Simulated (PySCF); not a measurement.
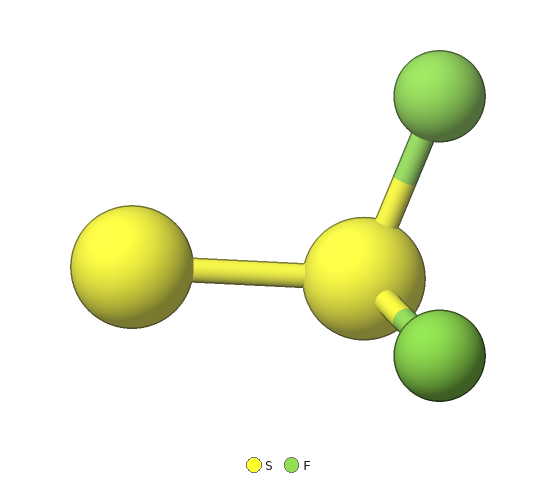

Rendered structure (ball-and-stick style). Every bond is drawn as one stick, whatever its order.

The geometry was computed by an optimisation with PBE0/def2-TZVP.

Describe the molecule.

The molecule is S₂F₂. This geometry has Cs symmetry. Coordination: 1 S trigonal pyramidal.

Cost: the run behind this (4 atoms in its input) took 35 s (wall time) on 4 threads (processor not recorded).
